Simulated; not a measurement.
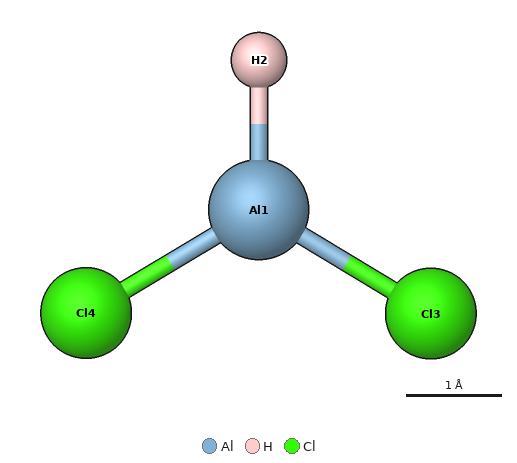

*The input geometry (ball-and-stick view, seen on its broad side; atoms are numbered from 1 in the order of the input). Sticks mark near contacts.*

## Nudged elastic band of AlHCl$_{2}$

System: AlHCl$_{2}$.
Method: RKS PBE-D4/def2-SVPD.

It belongs to a series of runs on one base structure; here: band between the two ends. Figures and captions count atoms from 1; the log counts them from 0 in places.

Input file:
```yaml
crystal:
  periodic: [false, false, false]
  atoms:
    - { symbol: Al, position_ang: [0.319351, 0.0, 0.34786] }
    - { symbol: H, position_ang: [0.088316, 0.0, 1.903927] }
    - { symbol: Cl, position_ang: [2.273927, 0.0, -0.46383] }
    - { symbol: Cl, position_ang: [-1.314794, 0.0, -0.998757] }
basis:
  gaussian: { orbitals: def2-SVPD }
hamiltonian:
  xc: pbe
  dispersion: d4
neb:
  order_check: false
  images: 9
  f_tol: 0.05
  max_iterations: 60
  final_atoms:
    - { symbol: Al, position_ang: [-0.59713761, -0.00041452, -0.19612971] }
    - { symbol: H, position_ang: [1.66738004, 0.00016975, 0.75162049] }
    - { symbol: Cl, position_ang: [2.89407795, 0.00012239, 1.26014663] }
    - { symbol: Cl, position_ang: [-2.59752038, 0.00012238, -1.02643741] }
  initial_path:
    images:
      - { positions_ang: [[0.319351, 0.0, 0.34786], [0.088316, 0.0, 1.903927], [2.273927, 0.0, -0.46383], [-1.314794, 0.0, -0.998757]] }
      - { positions_ang: [[0.25561979, 0.0, 0.27804826], [0.24968836, 0.0, 1.82605194], [2.29864261, 0.0, -0.29129994], [-1.43715075, 0.0, -1.02360026]] }
      - { positions_ang: [[0.19188857, 0.0, 0.20823653], [0.41106072, 0.0, 1.74817688], [2.32335821, 0.0, -0.11876987], [-1.55950751, 0.0, -1.04844353]] }
      - { positions_ang: [[0.12815736, 0.0, 0.13842479], [0.57243309, 0.0, 1.67030181], [2.34807382, 0.0, 0.05376019], [-1.68186426, 0.0, -1.07328679]] }
      - { positions_ang: [[0.06442615, 0.0, 0.06861305], [0.73380545, 0.0, 1.59242675], [2.37278942, 0.0, 0.22629025], [-1.80422102, 0.0, -1.09813006]] }
      - { positions_ang: [[0.00069494, 0.0, -0.00119868], [0.89517781, 0.0, 1.51455169], [2.39750503, 0.0, 0.39882032], [-1.92657777, 0.0, -1.12297332]] }
      - { positions_ang: [[-0.11887157, -8.29e-05, -0.04018489], [1.04961826, 3.395e-05, 1.36196545], [2.49681961, 2.448e-05, 0.57108558], [-2.06076629, 2.448e-05, -1.10366614]] }
      - { positions_ang: [[-0.23843808, -0.00016581, -0.07917109], [1.2040587, 6.79e-05, 1.20937921], [2.59613419, 4.895e-05, 0.74335084], [-2.19495482, 4.895e-05, -1.08435896]] }
      - { positions_ang: [[-0.35800459, -0.00024871, -0.1181573], [1.35849915, 0.00010185, 1.05679297], [2.69544878, 7.343e-05, 0.9156161], [-2.32914334, 7.343e-05, -1.06505177]] }
      - { positions_ang: [[-0.4775711, -0.00033162, -0.1571435], [1.5129396, 0.0001358, 0.90420673], [2.79476336, 9.791e-05, 1.08788137], [-2.46333186, 9.791e-05, -1.04574459]] }
      - { positions_ang: [[-0.59713761, -0.00041452, -0.19612971], [1.66738004, 0.00016975, 0.75162049], [2.89407795, 0.00012239, 1.26014663], [-2.59752038, 0.00012238, -1.02643741]] }
```

Hardware: 2 threads of Arm Neoverse V1, 24 GiB of memory available, shared host.

Launched with:
```bash
dft run input.yaml --threads 2 --pin off --max-ram 3072MiB --backend cpu --events-out ev --progress --plain --runs-dir out
```

Log:
```
Engine: dft, aarch64-unknown-linux-gnu
Functional definition: PBE
  parameter kappa = 0.804
  parameter beta = 0.06672455060314922
  exchange = pbe_x(kappa = kappa, mu = beta*pi^2/3)
  correlation = pbe_c(beta = beta)
845 factors; their error is unknown
mean field evaluation 1: about -31637.1991 eV, gradient 2.1e1 eV
mean field evaluation 2: about -31636.5426 eV, gradient 2.7e1 eV
mean field evaluation 4: about -31638.4939 eV, gradient 7.7e-1 eV
mean field evaluation 8: about -31638.4547 eV, gradient 1.2e-2 eV
mean field -31638.45475001 eV, -1162.6917667482 hartree, gradient 3.6e-5 eV, S^2 0.000000; 0 other end points of the search recorded, 0 dependent functions left out
the calculation of the forces begins
reference -31638.45479512 eV, -1162.6917684056 hartree; 24, 24 occupied and 62, 62 virtual orbitals, 845 factors
845 factors; their error is unknown
mean field evaluation 16: about -31632.2066 eV, gradient 3.8e1 eV
mean field -31636.53596943 eV, -1162.6212528624 hartree, gradient 6.5e-5 eV, S^2 0.000000; 0 other end points of the search recorded, 0 dependent functions left out
[... from here on the field's lines of each further geometry are left out, up to the last ...]
NEB iter   1: max|band force component| = 1.128e0 eV/Å  barrier→ = 3.0051 eV  barrier← = 1.0844 eV  Δτ_max = 0.2000 Å  (294 SCF iters)
NEB iter   2: max|band force component| = 1.239e0 eV/Å  barrier→ = 2.8788 eV  barrier← = 0.9581 eV  Δτ_max = 0.0999 Å  (272 SCF iters)
NEB iter   3: max|band force component| = 7.143e-1 eV/Å  barrier→ = 2.7667 eV  barrier← = 0.8460 eV  Δτ_max = 0.1021 Å  (247 SCF iters)
NEB iter   4: max|band force component| = 4.875e-1 eV/Å  barrier→ = 2.6697 eV  barrier← = 0.7490 eV  CI = image 5  Δτ_max = 0.1941 Å  (248 SCF iters)
NEB iter   5: max|band force component| = 5.554e-1 eV/Å  barrier→ = 2.5721 eV  barrier← = 0.6514 eV  CI = image 5  Δτ_max = 0.1008 Å  (278 SCF iters)
NEB iter   6: max|band force component| = 4.680e-1 eV/Å  barrier→ = 2.5311 eV  barrier← = 0.6104 eV  CI = image 5  Δτ_max = 0.1904 Å  (248 SCF iters)
NEB iter   7: max|band force component| = 2.515e-1 eV/Å  barrier→ = 2.5147 eV  barrier← = 0.5940 eV  CI = image 5  Δτ_max = 0.0655 Å  (264 SCF iters)
NEB iter   8: max|band force component| = 7.688e-2 eV/Å  barrier→ = 2.5133 eV  barrier← = 0.5926 eV  CI = image 5  Δτ_max = 0.0320 Å  (259 SCF iters)
NEB iter   9: max|band force component| = 1.492e-1 eV/Å  barrier→ = 2.5138 eV  barrier← = 0.5931 eV  CI = image 5  Δτ_max = 0.0106 Å  (240 SCF iters)
the calculation of the forces begins
reference -31636.52064406 eV, -1162.6206896654 hartree; 24, 24 occupied and 62, 62 virtual orbitals, 845 factors
845 factors; their error is unknown
mean field evaluation 928: about -31635.9402 eV, gradient 1.3e-2 eV
mean field -31635.94023048 eV, -1162.5993598597 hartree, gradient 9.0e-6 eV, S^2 0.000000; 1 other end points of the search recorded, 0 dependent functions left out
the calculation of the forces begins
reference -31635.94027273 eV, -1162.5993614124 hartree; 24, 24 occupied and 62, 62 virtual orbitals, 845 factors
NEB iter  10: max|band force component| = 1.547e-2 eV/Å  barrier→ = 2.5137 eV  barrier← = 0.5930 eV  CI = image 5  Δτ_max = 0.0000 Å  (482 SCF iters)
```

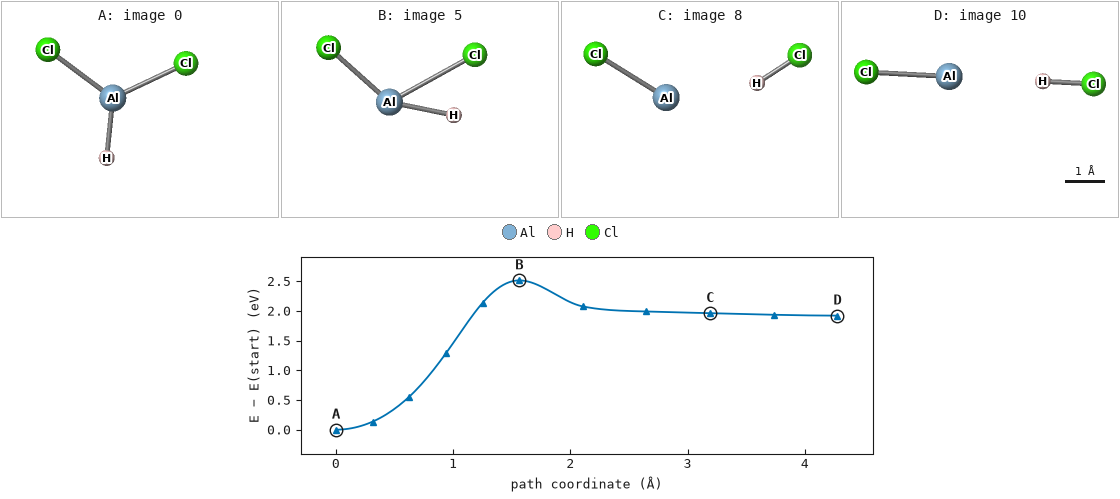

*Images of the last band (counted from 0; ball-and-stick, seen at a tilt) above the energy along the path; the line is a cubic interpolation that uses the forces.*

The highest image is number 5, 2.514 eV above the start and 0.593 eV above the end (the climbing image); the end lies 1.921 eV above the start. The path is 4.28 Å long. The band converged in 10 iterations.

```
Total energy: -31636.02986637 eV, -1162.6026539179 hartree
Atom 0 at    -0.397582    -0.000025     0.554215 Å, force     0.010462    -0.000000     0.007202 eV/Å
Atom 1 at     1.078862    -0.000024     1.431463 Å, force    -0.003222     0.000000    -0.009706 eV/Å
Atom 2 at     2.118022     0.000033     0.120379 Å, force    -0.003835    -0.000000     0.006232 eV/Å
Atom 3 at    -1.432501     0.000016    -1.316857 Å, force    -0.003404     0.000000    -0.003729 eV/Å
Dipole moment:    -0.262351    -0.000014     0.295366 e Å
this run last wrote the band of iteration 10 to [file]
```

The last band as extended XYZ (Å, eV, eV/Å):
```
4
Properties=species:S:1:pos:R:3:forces:R:3 image=0 energy=-31638.54351
Al    0.3194    0.0000    0.3479   -0.0111   0.0000  -0.0108
H     0.0883    0.0000    1.9039   -0.0032   0.0000   0.0130
Cl    2.2739    0.0000   -0.4638    0.0013   0.0000  -0.0067
Cl   -1.3148    0.0000   -0.9988    0.0130   0.0000   0.0045
4
Properties=species:S:1:pos:R:3:forces:R:3 image=1 energy=-31638.40839
Al    0.2050    0.0000    0.3306    0.3455   0.0000  -0.0269
H     0.3131    0.0000    1.8963   -0.6027   0.0000   0.1493
Cl    2.2095    0.0000   -0.3344    0.1875   0.0000  -0.3854
Cl   -1.3608    0.0000   -1.1033    0.0697   0.0000   0.2630
4
Properties=species:S:1:pos:R:3:forces:R:3 image=2 energy=-31637.98873
Al    0.0836    0.0000    0.3432    0.8438   0.0000  -0.2635
H     0.5446    0.0000    1.8409   -1.1688   0.0000   0.6088
Cl    2.1382    0.0000   -0.2136    0.2658   0.0000  -0.7863
Cl   -1.3997    0.0000   -1.1813    0.0593   0.0000   0.4409
4
Properties=species:S:1:pos:R:3:forces:R:3 image=3 energy=-31637.25890
Al   -0.0575    0.0000    0.3930    1.4856   0.0000  -0.6580
H     0.7601    0.0000    1.7325   -1.4635   0.0000   1.2438
Cl    2.0904    0.0000   -0.1007   -0.0090   0.0000  -1.0672
Cl   -1.4262    0.0000   -1.2356   -0.0132   0.0000   0.4815
4
Properties=species:S:1:pos:R:3:forces:R:3 image=4 energy=-31636.40869
Al   -0.2223    0.0000    0.4720    1.2975   0.0000  -0.5798
H     0.9346    0.0000    1.5877   -1.0535   0.0000   1.1275
Cl    2.0903    0.0000    0.0072   -0.2030   0.0000  -0.8446
Cl   -1.4358    0.0000   -1.2778   -0.0411   0.0000   0.2970
4
Properties=species:S:1:pos:R:3:forces:R:3 image=5 energy=-31636.02982
Al   -0.3976    0.0000    0.5542    0.0105   0.0000   0.0072
H     1.0789    0.0000    1.4315   -0.0032   0.0000  -0.0097
Cl    2.1180    0.0000    0.1204   -0.0038   0.0000   0.0062
Cl   -1.4325    0.0000   -1.3169   -0.0034   0.0000  -0.0037
4
Properties=species:S:1:pos:R:3:forces:R:3 image=6 energy=-31636.46819
Al   -0.7617   -0.0001    0.6661   -0.3375   0.0000   0.0792
H     1.3548    0.0000    1.2506    0.2344   0.0000  -0.1528
Cl    2.2567    0.0001    0.2507    0.1268   0.0000   0.1361
Cl   -1.4830    0.0000   -1.3782   -0.0236   0.0000  -0.0626
4
Properties=species:S:1:pos:R:3:forces:R:3 image=7 energy=-31636.55348
Al   -0.9143   -0.0002    0.5922   -0.0141   0.0000  -0.0048
H     1.4342   -0.0001    1.1211    0.0105   0.0000  -0.0149
Cl    2.5967    0.0002    0.4853    0.0360   0.0000   0.0271
Cl   -1.7498    0.0001   -1.4093   -0.0324   0.0000  -0.0075
4
Properties=species:S:1:pos:R:3:forces:R:3 image=8 energy=-31636.58227
Al   -0.8428   -0.0003    0.4033    0.0070   0.0000  -0.0183
H     1.4928   -0.0001    0.9928    0.0061   0.0000  -0.0117
Cl    2.8012    0.0002    0.7660    0.0194   0.0000   0.0272
Cl   -2.0844    0.0001   -1.3729   -0.0325   0.0000   0.0028
4
Properties=species:S:1:pos:R:3:forces:R:3 image=9 energy=-31636.60868
Al   -0.7277   -0.0003    0.1350    0.0092   0.0000  -0.0222
H     1.5832   -0.0001    0.8769    0.0076   0.0000  -0.0085
Cl    2.9031    0.0003    1.0282    0.0074   0.0000   0.0220
Cl   -2.3918    0.0001   -1.2510   -0.0242   0.0000   0.0087
4
Properties=species:S:1:pos:R:3:forces:R:3 image=10 energy=-31636.62280
Al   -0.5971   -0.0004   -0.1961   -0.0012   0.0002   0.0008
H     1.6674    0.0002    0.7516    0.0076  -0.0002   0.0013
Cl    2.8941    0.0001    1.2601   -0.0076   0.0001  -0.0022
Cl   -2.5975    0.0001   -1.0264    0.0012  -0.0001   0.0001
```

Results in brief:

```tsv
quantity	value
outcome	converged
highest image above the start	2.514 eV
highest image above the end	0.593 eV
wall time	98 s (CPU time 3.2 min)
peak memory	0.15 GiB
```

Whether the highest image is a saddle point, and of what order, was not checked.
